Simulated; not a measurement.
## In₂SbAs: Wannier-function calculation (part 1 of 2)

In₂SbAs (P-4m2, 4 atoms in the cell), computed with maximally localised Wannier functions of PBE bands, plane waves, PAW, no spin polarisation.

The structure was built on a prototype by a generator; it need not be a known phase. The geometry comes from this level: r2SCAN. It belongs to a series of runs on one base structure; here: all s p, disentangled. Figures and captions count atoms from 1; the log counts them from 0 in places.

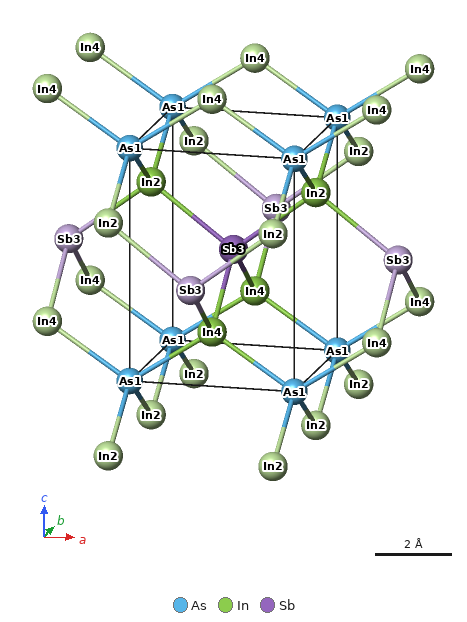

Figure 1. The structure as given in the input (ball-and-stick view of the cell of the calculation, seen slightly off an axis; neighbours outside the cell are drawn fainter; atoms are numbered from 1 in the order of the input). An atom can appear more than once, as a periodic image. Near neighbours in the periodic cell (some may lie outside the picture): As has 4 In at 2.68 Å; In has 2 As at 2.68 Å and 2 Sb at 2.81 Å; Sb has 4 In at 2.81 Å.

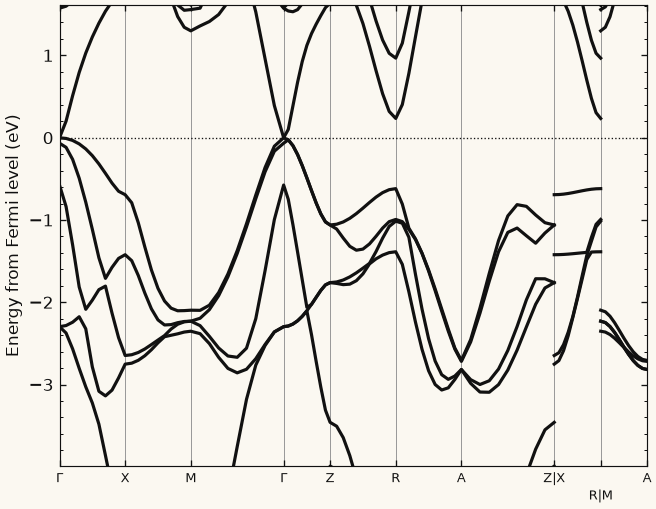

Figure 2. Band structure along Γ–X–M–Γ–Z–R–A–Z|X–R|M–A, with energies from the Fermi level.

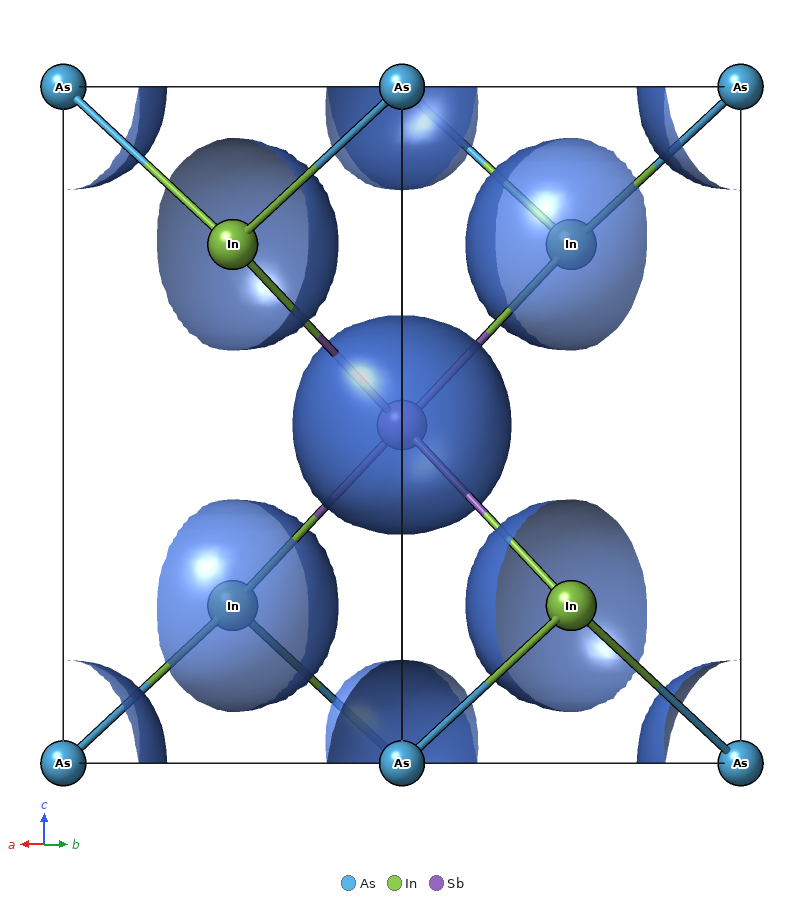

Figure 3. Isosurface of the valence electron density at 0.5 e/Å³ (blue), seen along [110]. Sticks mark near contacts. The outline is the cell set on symmetry axes. At this value the density breaks into separate islands; it holds about 75 % of the electrons treated as valence (semicore included). It is pinched off along the In–As (2.68 Å) and In–Sb (2.81 Å) contacts. On the grid the lowest density along these lines, outside the cores, is 0.37 e/Å³ (In–As, 2.68 Å) and 0.36 e/Å³ (In–Sb, 2.81 Å). Core electrons are frozen (PAW), so the fields are smoothed inside the atomic spheres.

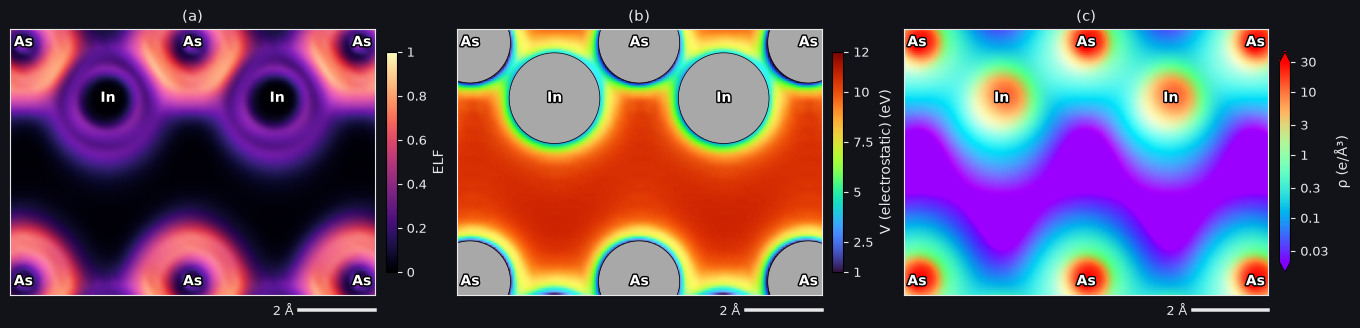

Figure 4. (a) ELF; (b) electrostatic potential energy of an electron; (c) valence electron density on the (100) plane of the conventional cell. Grey discs, where drawn, cover atomic cores. The section cuts through As and In sites. In–As (2.68 Å): ρ is about 0.38 e/Å³ halfway; the ELF peaks at about 0.75 between the atoms, as expected for localised, shared-pair bonding. Away from the nuclei the density in this plane falls to 0.008 e/Å³ at its lowest. Outside the cores the potential energy rises away from the atoms and is highest about 2.7 Å from the nearest atoms; outside the discs it spans about 10 eV, and its zero is arbitrary.

The input that produced these results follows, with the program's output.

### Input
```yaml
crystal:
  lattice:
    - [4.482418239, 0.0, 0.0]
    - [0.0, 4.482418239, 0.0]
    - [0.0, 0.0, 6.333121397]
  atoms:
    - { symbol: As, position: [0.0, 0.0, 0.0] }
    - { symbol: In, position: [0.0, 0.5, 0.7668656609] }
    - { symbol: Sb, position: [0.5, 0.5, 0.5] }
    - { symbol: In, position: [0.5, 0.0, 0.2331343391] }
kpoints:
  mp_grid: { grid: [4, 4, 4] }
  band_path:
    path:
      - [[0.0, 0.0, 0.0], [2.145078950758e-52, 0.5, 3.414306721938e-34], [0.5, 0.5, -1.050876194342e-18], [0.0, 0.0, 0.0], [-1.080992955474e-35, 7.197972280961e-51, 0.5], [1.984219751505e-35, 0.5, 0.5], [0.5, 0.5, 0.5], [-1.080992955474e-35, 7.197972280961e-51, 0.5]]
      - [[2.145078950758e-52, 0.5, 3.414306721938e-34], [1.984219751505e-35, 0.5, 0.5]]
      - [[0.5, 0.5, -1.050876194342e-18], [0.5, 0.5, 0.5]]
    npoints: 10
hamiltonian:
  xc: pbe
scf:
  occupations: { method: fermi_dirac, width: 0.02 }
  n_extra_bands: 16
output:
  forces: false
  stress: false
  eigenvalues: true
  wannier:
    kmesh: [4, 4, 4]
    projections:
      - { species: As, l: s, shell: 4 }
      - { species: As, l: p, shell: 4 }
      - { species: Sb, l: s, shell: 5 }
      - { species: Sb, l: p, shell: 5 }
      - { species: In, l: s, shell: 5 }
      - { species: In, l: p, shell: 5 }
    minimise: true
    write_hr: true
    conv_tol: 1.0e-08
    max_iter: 3000
    disentanglement: { window: [-18.75, 23.25], frozen_window: [-0.75, 8.75] }
  write_density: true
  write_potential: true
  elf: true
  volumetric_format: npy
```

### File wannier.win
```
! dft wannier90 interface
! projections by site (counted from 0) and shell: 0 4S, 0 4P, 2 5S, 2 5P, 1 5S, 3 5S, 1 5P, 3 5P
! states of the run's bands (counted from 1): 1-10, 21-56
num_bands = 46
num_wann  = 16
num_iter  = 2000
conv_tol = 1e-8
conv_window = 5
dis_win_min = -18.75
dis_win_max = 23.25
dis_froz_min = -0.75
dis_froz_max = 8.75
dis_num_iter = 10000
guiding_centres = true
write_hr = true

begin unit_cell_cart
Ang
              4.482418239                      0.0                      0.0
                      0.0              4.482418239                      0.0
                      0.0                      0.0              6.333121397
end unit_cell_cart

begin atoms_frac
As                       0.0                      0.0                      0.0
In                       0.0                      0.5             0.7668656609
Sb                       0.5                      0.5                      0.5
In                       0.5                      0.0             0.2331343391
end atoms_frac

mp_grid = 4 4 4
```

Run as:
```bash
dft run input.yaml --threads 4 --pin off --max-ram 3686MiB --backend cpu --events-out ev --progress --plain --runs-dir out
```

### What the program printed
```
scf.n_extra_bands = 16 over 28 filled bands (N_el = 56.0): the run solves 44 bands
Engine: dft, x86_64-unknown-linux-gnu
Pseudopotentials: kind: paw
Pseudopotential: As, paw, valence charge 15, recommended cutoff 420 eV (normal), As.paw
Pseudopotential: In, paw, valence charge 13, recommended cutoff 420 eV (normal), In.paw
Pseudopotential: Sb, paw, valence charge 15, recommended cutoff 420 eV (normal), Sb.paw
Functional definition: PBE
  parameter kappa = 0.804
  parameter beta = 0.06672455060314922
  exchange = pbe_x(kappa = kappa, mu = beta*pi^2/3)
  correlation = pbe_c(beta = beta)
Crystal: 4 atoms, lattice volume = 127.246 Å³
Basis set: ecut = 420 eV, 2477 PW (Γ)
Bands: 44, of which v1, the nominal top of the filled ones, is band 28 counted from 1 (27 counted from 0)
Symmetry: 8 space group operations
Space group: P-4m2 (ITA 115), of the structure as read, at distance tolerance 5.0e-5 Å
k-points: 18 of 64 (time reversal used)
Non-local potential: As, projectors of the file, l = 0: 2, l = 1: 2, l = 2: 3, l = 3: 1
Non-local potential: In, projectors of the file, l = 0: 2, l = 1: 2, l = 2: 2, l = 3: 2
Non-local potential: Sb, projectors of the file, l = 0: 2, l = 1: 2, l = 2: 2, l = 3: 2
PAW form: soft (Blöchl's): semilocal exchange-correlation on the pseudo side does not see the compensation charge
PAW one-centre angular grid: As, 590 points (default); XC on 64 Gauss nodes
PAW one-centre angular grid: In, 590 points (default); XC on 64 Gauss nodes
PAW one-centre angular grid: Sb, 590 points (default); XC on 64 Gauss nodes
Initial density: superposition of atomic densities (neutral atoms: chi_scale 0, normalization atom), corrected by the library's trained network
Initial wavefunctions: pseudopotential atomic-orbital guess
Functional: x = pbe(κ = 0.804, μ = 0.2195149727645171), c = pbe(β = 0.06672455060314922)
SCF iter   1: F=—  HF=-22536.858711 eV  |F-HF|=—  |Δ(HF+E_count)|=         —  Δρ=1.98e-3  dr2=1.05e-2  ethr=1.77e-3  ⟨swp⟩=7.3  Hψ=3769  notcnv=0  defer=84
preconditioner: auto → LDOS  [insulator: Δε(μ)=0.211 eV  Ē_g=16.930 eV  σ=0.020 eV  W_gap=0.52  n_scr=28 (ndim 8)  ℏωp=19.8 eV  f_vac=0.114  D(μ)=0.84/eV (n_scr^D=2)  ε∞_Penn≈2.4  β→1.0]
SCF iter   2: F=—  HF=-22536.856250 eV  |F-HF|=—  |Δ(HF+E_count)|=   2.46e-3  Δρ=1.97e-3  dr2=8.05e-3  ethr=1.88e-5  ⟨swp⟩=3.0  Hψ=1477  notcnv=0  defer=174
SCF iter   3: F=—  HF=-22536.853198 eV  |F-HF|=—  |Δ(HF+E_count)|=   3.05e-3  Δρ=2.28e-4  dr2=6.80e-5  ethr=1.44e-5  ⟨swp⟩=2.1  Hψ=1057  notcnv=0  defer=174
SCF iter   4: F=—  HF=-22536.853200 eV  |F-HF|=—  |Δ(HF+E_count)|=   2.15e-6  Δρ=9.01e-5  dr2=1.03e-5  ethr=1.21e-7  ⟨swp⟩=2.0  Hψ=1123  notcnv=0  defer=174
SCF iter   5: F=—  HF=-22536.853191 eV  |F-HF|=—  |Δ(HF+E_count)|=   8.38e-6  Δρ=2.03e-5  dr2=4.15e-7  ethr=1.84e-8  ⟨swp⟩=2.0  Hψ=1117  notcnv=0  defer=174
SCF iter   6: F=-22536.853192 eV  HF=-22536.853192 eV  |F-HF|=1.82e-8  |Δ(HF+E_count)|=   9.20e-7  Δρ=4.68e-6  dr2=2.73e-8  ethr=1.79e-10  ⟨swp⟩=11.8  Hψ=4158  notcnv=0
SCF 1 converged in 6 iterations: F = -22536.853192 eV  dr2 = 2.73e-8
  greatest PAW one-centre occupation: 0.999 electrons in one spin orbital (limit 2), on the As atom at site 0 (counted from 0), in its partial waves of l = 2
NSCF: frozen V_eff on 93 k-points
NSCF: frozen V_eff on 21 k-points
the Wannier pass solved 21 of the 64 points of its mesh, and has the states at the others by symmetry: states obtained by the crystal's operations at points that were solved too leave a residual of 2.57e-13 eV (read by the count's bands and the next), within 8.33e-6 eV
NSCF: frozen V_eff on 21 k-points
the Wannier pass solved 21 of the 64 points of its mesh, and has the states at the others by symmetry: states obtained by the crystal's operations at points that were solved too leave a residual of 3.49e-13 eV (read by the count's bands and the next), within 8.33e-6 eV
NSCF: frozen V_eff on 21 k-points
the Wannier pass solved 21 of the 64 points of its mesh, and has the states at the others by symmetry: states obtained by the crystal's operations at points that were solved too leave a residual of 4.58e-13 eV (read by the count's bands and the next), within 8.33e-6 eV
SCF converged after 6 iterations
Free energy (F): -22536.853192 eV
Harris-Foulkes:  -22536.853192 eV  (|F-HF|=1.82e-8)
Internal energy: -22536.852234 eV  (E = F + TS)
E sigma→0 (E₀):  -22536.852713 eV
Entropy (-TS):   -0.000958 eV (-0.240 meV/atom)
Fermi energy:    7.249092 eV
```

Cost: the run behind this (4 atoms in its input) took 16 s of wall time on 4 threads of Intel Xeon Platinum 8488C (Sapphire Rapids), with a peak memory of 0.71 GiB. The host was shared, so the time is rough. The program was a development build.
